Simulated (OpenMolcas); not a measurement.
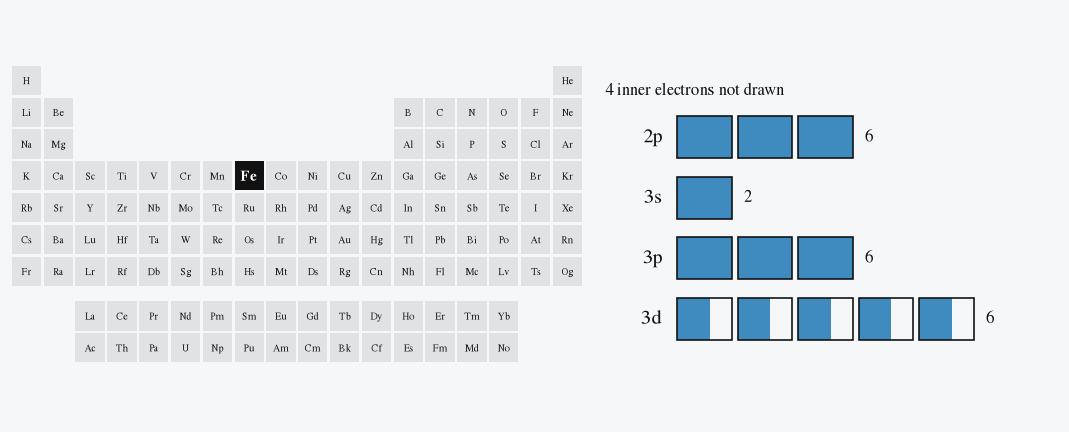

*Left, the place of iron in the periodic table; right, the outer shells of the leading configuration of the lowest level: a box for each of the 2l + 1 orbitals, shaded by the share of the shell that is filled, with the electron count at the right.*

# Fe²⁺ complex: multiconfigurational calculation (part 1 of 2)

System: Fe²⁺ with 6 ligands (Cl; tetragonal octahedron, 2.54 Å), neutralised by 6 outer point charges of +0.67 e, whose field is part of the energies.
Method: state-averaged CASSCF, active space 6 electrons in the shell 3d, basis ANO-RCC-VDZP on the metal and ANO-RCC-VDZP on the ligands, DKH2 scalar Hamiltonian, spin-orbit coupling by RASSI with atomic mean-field integrals (OpenMolcas).

### Input file
```
&GATEWAY
Coord
7

Fe 0.0 0.0 0.0
Cl 2.540000 0.000000 0.000000
Cl 0.000000 2.540000 0.000000
Cl -2.540000 0.000000 0.000000
Cl 0.000000 -2.540000 0.000000
Cl 0.000000 0.000000 2.880360
Cl 0.000000 0.000000 -2.880360
Basis=Fe.ANO-RCC-VDZP,Cl.ANO-RCC-VDZP
Group=XYZ
NoMove
AngMom=0.0 0.0 0.0
AMFI
RICD
XField
3 Angstrom 0
5.140000 0.000000 0.000000 0.666667
0.000000 5.140000 0.000000 0.666667
0.000000 0.000000 5.480360 0.666667
&SEWARD
&RASSCF
FileOrb=start.orb
Symmetry=1
Spin=5
nActEl=6 0 0
Inactive=30 33
Ras2=5 0
CIRoot=5 5 1
SDav=5
CIMx=300
Iter=150 100
PrWF=0.3
OrbListing=Nothing
MaxOrb=0
LevShft=1.0
>>> COPY $Project.JobIph JOB001
&RASSCF
FileOrb=start.orb
Symmetry=1
Spin=3
nActEl=6 0 0
Inactive=30 33
Ras2=5 0
CIRoot=45 45 1
SDav=45
CIMx=300
Iter=150 100
PrWF=0.3
OrbListing=Nothing
MaxOrb=0
LevShft=1.0
>>> COPY $Project.JobIph JOB002
&RASSCF
FileOrb=start.orb
Symmetry=1
Spin=1
nActEl=6 0 0
Inactive=30 33
Ras2=5 0
CIRoot=50 50 1
SDav=50
CIMx=300
Iter=150 100
PrWF=0.3
OrbListing=Nothing
MaxOrb=0
LevShft=1.0
>>> COPY $Project.JobIph JOB003
&RASSI
NrOfJobIphs=3 5 45 50
1 2 3 4 5
1 2 3 4 5 6 7 8 9 10 11 12 13 14 15 16 17 18 19 20 21 22 23 24 25 26 27
28 29 30 31 32 33 34 35 36 37 38 39 40 41 42 43 44 45
1 2 3 4 5 6 7 8 9 10 11 12 13 14 15 16 17 18 19 20 21 22 23 24 25 26 27
28 29 30 31 32 33 34 35 36 37 38 39 40 41 42 43 44 45 46 47 48 49 50
IphNames
JOB001
JOB002
JOB003
EJob
SpinOrbit
DIPRint=1.0
SOCoupling=1000.0
Subsets=2
Property=9
'ANGMOM' 1 'ANGMOM' 2 'ANGMOM' 3 'MLTPL  1' 1 'MLTPL  1' 2 'MLTPL  1' 3
'AMFI' 1 'AMFI' 2 'AMFI' 3
SOProperty=3
'ANGMOM' 1 'ANGMOM' 2 'ANGMOM' 3
```

The file start.orb holds starting orbitals from an earlier step. A driver script formed the levels outside the program, from RASSI's spin-orbit matrix and the active-space energies, averaged over the components of each term or state.

Hardware: 1 thread of Arm Neoverse V1, 24 GiB of memory available, shared host.

Command:
```bash
OMP_NUM_THREADS=1 MOLCAS_MEM=2457 MOLCAS_PROJECT=a pymolcas a.inp > a.log  # once for each step of the input, in one work folder
```

### Output (extracts)
```
--- SEWARD ---
Basis set label: FE.ANO-RCC...5S4P2D1F.

      Electronic valence basis set:
      ------------------
      Associated Effective Charge  26.000000 au
      Associated Actual Charge     26.000000 au
      Nuclear Model: Point charge

      Shell  nPrim  nBasis  Cartesian Spherical Contaminant
         s      21       5        X
         p      15       4        X
         d      10       2                 X
         f       6       1                 X
                  Relativistic Douglas-Kroll-Hess integrals:
                    - DKH order of Hamiltonian: 2
                    - DKH order of Properties : 0
                  Atomic mean-field integrals
--- RASSCF ---
Wave function specifications:
      -----------------------------

      Number of closed shell electrons         126
      Number of electrons in active shells       6
      Max number of holes in RAS1 space          0
      Max nr of electrons in RAS3 space          0
      Number of inactive orbitals               63
      Number of active orbitals                  5
      Number of secondary orbitals              74
      Spin quantum number                      2.0
      State symmetry                             1
Orbital specifications:
      -----------------------

      Symmetry species                           1   2
                                                ag  au
      Frozen orbitals                            0   0
      Inactive orbitals                         30  33
      Active orbitals                            5   0
      RAS1 orbitals                              0   0
      RAS2 orbitals                              5   0
      RAS3 orbitals                              0   0
      Secondary orbitals                        34  40
      Deleted orbitals                           0   0
      Number of basis functions                 69  73
      Number of CSFs                             5
      Number of root(s) required                 5
      Iter CI   SX   CI       RASSCF       Energy    max ROT     max BLB   max BLB  Level Ln srch  Step   QN
          iter iter root      energy       change     param      element    value   shift minimum  type update
 Nr of preliminary CI iterations:   1
      Total energies have been shifted. Add                -4000.00 au
        1   1   11    0   -38.09727956    0.00E+00  -4.02E-02   30  64 1 -1.72E-01*  1.08   0.00    SX    NO
        2   1   11    0   -38.38003596   -2.83E-01*  2.45E-02   30  64 1 -8.40E-02*  0.91   0.00    SX    NO
        3   1   10    0   -38.44243687   -6.24E-02*  1.25E-02   30  64 1 -3.62E-02*  0.89   0.00    SX    NO
        4   1   10    0   -38.45431750   -1.19E-02* -6.49E-03    8  42 1 -2.06E-02*  0.87   0.00    SX    NO
        5   1   10    0   -38.45749912   -3.18E-03* -7.71E-03    8  42 1 -1.34E-02*  0.86   2.26    LS   YES
        6   1    9    0   -38.45893951   -1.44E-03*  2.57E-03    6  46 2 -8.20E-03*  0.85   1.07    QN   YES
        7   1    9    0   -38.45927214   -3.33E-04*  1.85E-03   29  66 2  2.99E-03*  0.85   1.73    LS   YES
        8   1    9    0   -38.45934437   -7.22E-05*  1.37E-03    6  46 2  5.85E-03*  0.85   1.01    QN   YES
        9   1    8    0   -38.45940296   -5.86E-05* -4.27E-04   24  61 1 -1.36E-03*  0.85   1.10    QN   YES
       10   1    8    0   -38.45941286   -9.89E-06* -2.02E-04   27  65 2 -4.30E-04*  0.85   1.47    LS   YES
       11   1    7    0   -38.45941404   -1.18E-06* -1.19E-04   33  68 2 -2.72E-04*  0.85   1.04    QN   YES
       12   1    7    0   -38.45941472   -6.88E-07* -5.29E-05   15  36 2  1.15E-04*  0.85   1.45    LS   YES
       13   1    7    0   -38.45941479   -6.52E-08* -4.78E-05   30  36 1 -1.15E-04*  0.85   0.94    QN   YES
       14   1    6    0   -38.45941488   -9.36E-08* -4.30E-05   30  36 1 -7.38E-05   0.85   1.90    LS   YES
       15   1    6    0   -38.45941491   -2.80E-08* -1.68E-05   30  36 1 -3.66E-05   0.85   0.99    QN   YES
       16   1    5    0   -38.45941492   -6.60E-09  -2.53E-05   30  36 1 -2.68E-05   0.85   2.50    QN   YES
      Convergence after 16 iterations
       17   1    5    0   -38.45941492   -3.28E-09  -2.53E-05   30  36 1 -1.06E-05   0.85   2.50    QN   YES
      Natural orbitals and occupation numbers for root  1
      sym 1:   2.000000   1.000000   1.000000   1.000000   1.000000
      Natural orbitals and occupation numbers for root  2
      sym 1:   1.000000   1.000000   1.000000   2.000000   1.000000
      Natural orbitals and occupation numbers for root  3
      sym 1:   2.000000   1.000000   1.000000   1.000000   1.000000
::    RASSCF root number  1 Total energy:  -4038.46546177
::    RASSCF root number  2 Total energy:  -4038.46546177
::    RASSCF root number  3 Total energy:  -4038.46330878
::    RASSCF root number  4 Total energy:  -4038.45720921
::    RASSCF root number  5 Total energy:  -4038.44563307
--- RASSCF ---
Wave function specifications:
      -----------------------------

      Number of closed shell electrons         126
      Number of electrons in active shells       6
      Max number of holes in RAS1 space          0
      Max nr of electrons in RAS3 space          0
      Number of inactive orbitals               63
      Number of active orbitals                  5
      Number of secondary orbitals              74
      Spin quantum number                      1.0
      State symmetry                             1
Orbital specifications:
      -----------------------

      Symmetry species                           1   2
                                                ag  au
      Frozen orbitals                            0   0
      Inactive orbitals                         30  33
      Active orbitals                            5   0
      RAS1 orbitals                              0   0
      RAS2 orbitals                              5   0
      RAS3 orbitals                              0   0
      Secondary orbitals                        34  40
      Deleted orbitals                           0   0
      Number of basis functions                 69  73
      Number of CSFs                            45
      Number of root(s) required                45
      Iter CI   SX   CI       RASSCF       Energy    max ROT     max BLB   max BLB  Level Ln srch  Step   QN
          iter iter root      energy       change     param      element    value   shift minimum  type update
 Nr of preliminary CI iterations:   1
      Total energies have been shifted. Add                -4000.00 au
        1   1    9    0   -38.30749948    0.00E+00  -8.77E-03   35  41 1 -1.97E-02*  0.86   0.00    SX    NO
        2   1    9    0   -38.30844797   -9.48E-04*  6.80E-03   19  46 2 -1.37E-02*  0.88   0.00    SX    NO
        3   1    8    0   -38.30864485   -1.97E-04* -3.30E-03   34  40 1 -2.96E-03*  0.87   0.00    SX    NO
        4   1    8    0   -38.30869549   -5.06E-05* -2.15E-03   19  46 2 -1.85E-03*  0.87   0.00    SX    NO
        5   1    7    0   -38.30871019   -1.47E-05* -2.06E-03   23  35 1 -9.78E-04*  0.87   1.96    LS   YES
        6   1    7    0   -38.30871485   -4.66E-06* -7.15E-04   19  46 2  1.63E-03*  0.87   1.01    QN   YES
        7   1    7    0   -38.30871689   -2.05E-06*  6.66E-05   35  41 1  2.36E-04*  0.87   0.89    QN   YES
        8   1    6    0   -38.30871700   -1.04E-07*  9.98E-05   33  36 1 -6.75E-05   0.87   2.50    LS   YES
        9   1    6    0   -38.30871695    4.32E-08*  4.60E-05   35  41 1 -2.16E-04*  0.87   0.34    LS   YES
       10   1    6    0   -38.30871701   -5.26E-08* -5.07E-05   19  46 2  1.27E-04*  0.87   1.53    QN   YES
       11   1    5    0   -38.30871703   -2.74E-08* -4.66E-05   33  36 1 -3.52E-05   0.87   1.43    QN   YES
       12   1    5    0   -38.30871704   -7.27E-09  -2.17E-05   20  45 2 -1.98E-05   0.87   1.19    QN   YES
      Convergence after 12 iterations
       13   1    5    0   -38.30871704   -1.47E-09  -2.17E-05   21  44 2 -1.14E-05   0.87   1.19    QN   YES
      Natural orbitals and occupation numbers for root  1
      sym 1:   1.797121   1.824505   1.061216   1.123243   0.193915
      Natural orbitals and occupation numbers for root  2
      sym 1:   1.797121   1.123243   1.061216   1.824505   0.193915
      Natural orbitals and occupation numbers for root  3
      sym 1:   1.543584   1.401410   0.899459   1.401410   0.754138
::    RASSCF root number  1 Total energy:  -4038.37554697
::    RASSCF root number  2 Total energy:  -4038.37554697
::    RASSCF root number  3 Total energy:  -4038.36989722
::    RASSCF root number  4 Total energy:  -4038.36867773
::    RASSCF root number  5 Total energy:  -4038.36634352
::    RASSCF root number  6 Total energy:  -4038.36634352
::    RASSCF root number  7 Total energy:  -4038.36581136
::    RASSCF root number  8 Total energy:  -4038.36119182
::    RASSCF root number  9 Total energy:  -4038.36119182
::    RASSCF root number 10 Total energy:  -4038.35880271
::    RASSCF root number 11 Total energy:  -4038.35662270
::    RASSCF root number 12 Total energy:  -4038.35203575
::    RASSCF root number 13 Total energy:  -4038.35199181
::    RASSCF root number 14 Total energy:  -4038.35199181
::    RASSCF root number 15 Total energy:  -4038.35048994
::    RASSCF root number 16 Total energy:  -4038.34508222
::    RASSCF root number 17 Total energy:  -4038.34508222
::    RASSCF root number 18 Total energy:  -4038.34290307
::    RASSCF root number 19 Total energy:  -4038.34290307
::    RASSCF root number 20 Total energy:  -4038.34186749
::    RASSCF root number 21 Total energy:  -4038.33915703
::    RASSCF root number 22 Total energy:  -4038.33888023
::    RASSCF root number 23 Total energy:  -4038.33852445
::    RASSCF root number 24 Total energy:  -4038.33852445
::    RASSCF root number 25 Total energy:  -4038.33627234
::    RASSCF root number 26 Total energy:  -4038.33078294
::    RASSCF root number 27 Total energy:  -4038.32750186
::    RASSCF root number 28 Total energy:  -4038.32616752
::    RASSCF root number 29 Total energy:  -4038.32616752
::    RASSCF root number 30 Total energy:  -4038.32545792
--- RASSCF ---
Wave function specifications:
      -----------------------------

      Number of closed shell electrons         126
      Number of electrons in active shells       6
      Max number of holes in RAS1 space          0
      Max nr of electrons in RAS3 space          0
      Number of inactive orbitals               63
      Number of active orbitals                  5
      Number of secondary orbitals              74
      Spin quantum number                      0.0
      State symmetry                             1
Orbital specifications:
      -----------------------

      Symmetry species                           1   2
                                                ag  au
      Frozen orbitals                            0   0
      Inactive orbitals                         30  33
      Active orbitals                            5   0
      RAS1 orbitals                              0   0
      RAS2 orbitals                              5   0
      RAS3 orbitals                              0   0
      Secondary orbitals                        34  40
      Deleted orbitals                           0   0
      Number of basis functions                 69  73
      Number of CSFs                            50
      Number of root(s) required                50
      Iter CI   SX   CI       RASSCF       Energy    max ROT     max BLB   max BLB  Level Ln srch  Step   QN
          iter iter root      energy       change     param      element    value   shift minimum  type update
 Nr of preliminary CI iterations:   1
      Total energies have been shifted. Add                -4000.00 au
        1   1    8    0   -38.23401040    0.00E+00  -3.92E-03   34  40 1 -8.47E-03*  0.87   0.00    SX    NO
        2   1    8    0   -38.23426969   -2.59E-04*  3.17E-03   19  46 2 -6.65E-03*  0.88   0.00    SX    NO
        3   1    7    0   -38.23433312   -6.34E-05* -1.65E-03   34  40 1 -1.47E-03*  0.87   0.00    SX    NO
        4   1    7    0   -38.23435222   -1.91E-05* -1.11E-03   23  35 1 -9.39E-04*  0.87   0.00    SX    NO
        5   1    7    0   -38.23435859   -6.37E-06* -1.35E-03   23  35 1 -5.36E-04*  0.87   2.23    LS   YES
        6   1    7    0   -38.23436133   -2.74E-06* -2.89E-04   19  46 2  1.06E-03*  0.87   1.00    QN   YES
        7   1    6    0   -38.23436207   -7.38E-07*  4.09E-05   35  41 1  1.39E-04*  0.87   0.86    QN   YES
        8   1    6    0   -38.23436211   -4.27E-08*  6.13E-05   22  36 1 -4.97E-05   0.87   2.50    LS   YES
        9   1    6    0   -38.23436208    3.81E-08*  3.20E-05   19  46 2  2.05E-04*  0.87   0.25    LS   YES
       10   1    6    0   -38.23436211   -3.89E-08* -2.63E-05   19  46 2  1.08E-04*  0.87   1.50    QN   YES
       11   1    5    0   -38.23436213   -1.49E-08*  1.57E-05   22  36 1 -2.69E-05   0.87   1.25    QN   YES
       12   1    5    0   -38.23436213   -2.51E-09   7.67E-06   20  45 2 -1.12E-05   0.87   2.50    QN   YES
      Convergence after 12 iterations
       13   1    5    0   -38.23436213   -1.07E-09   7.67E-06   21  44 2 -7.15E-06   0.87   2.50    QN   YES
      Natural orbitals and occupation numbers for root  1
      sym 1:   1.908941   0.204527   0.130252   1.878140   1.878140
      Natural orbitals and occupation numbers for root  2
      sym 1:   0.127856   1.001607   1.913825   1.012764   1.943949
      Natural orbitals and occupation numbers for root  3
      sym 1:   1.913825   1.001607   0.127856   1.943949   1.012764
::    RASSCF root number  1 Total energy:  -4038.33504155
::    RASSCF root number  2 Total energy:  -4038.32864422
::    RASSCF root number  3 Total energy:  -4038.32864422
::    RASSCF root number  4 Total energy:  -4038.32295423
::    RASSCF root number  5 Total energy:  -4038.31967599
::    RASSCF root number  6 Total energy:  -4038.31846882
::    RASSCF root number  7 Total energy:  -4038.31782076
::    RASSCF root number  8 Total energy:  -4038.31782076
::    RASSCF root number  9 Total energy:  -4038.31282296
::    RASSCF root number 10 Total energy:  -4038.31085123
::    RASSCF root number 11 Total energy:  -4038.30892989
::    RASSCF root number 12 Total energy:  -4038.30892989
::    RASSCF root number 13 Total energy:  -4038.30871794
::    RASSCF root number 14 Total energy:  -4038.30346111
::    RASSCF root number 15 Total energy:  -4038.30324594
::    RASSCF root number 16 Total energy:  -4038.29994422
::    RASSCF root number 17 Total energy:  -4038.29994422
::    RASSCF root number 18 Total energy:  -4038.29921242
::    RASSCF root number 19 Total energy:  -4038.29734922
::    RASSCF root number 20 Total energy:  -4038.29327190
::    RASSCF root number 21 Total energy:  -4038.29327190
::    RASSCF root number 22 Total energy:  -4038.29180996
::    RASSCF root number 23 Total energy:  -4038.27780898
::    RASSCF root number 24 Total energy:  -4038.27509306
::    RASSCF root number 25 Total energy:  -4038.26901642
::    RASSCF root number 26 Total energy:  -4038.26901642
::    RASSCF root number 27 Total energy:  -4038.25776567
::    RASSCF root number 28 Total energy:  -4038.25671875
::    RASSCF root number 29 Total energy:  -4038.23903155
::    RASSCF root number 30 Total energy:  -4038.23903155
```

(Continued in part 2.) Outcome of the run: converged.

Run time: the OpenMolcas run behind this (7 atoms in its input) took 52 s of wall time on one thread of Arm Neoverse V1. The machine was shared with other jobs, which can slow a run.
